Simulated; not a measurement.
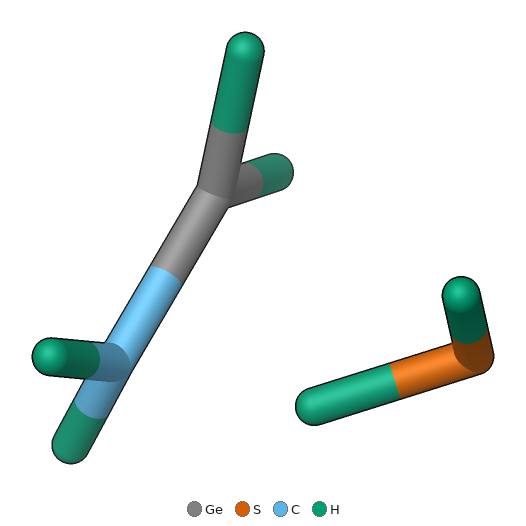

Geometry: start. Method: RKS PBE0-D4/def2-SVP.

Question: Estimate the dipole moment.

Answer: 1.41 D.

The PBE0-D4/def2-SVP run behind this (9 atoms in its input) needed 38 s of wall time on 4 threads of Arm Neoverse V2. The host was shared, and the program was a development build.
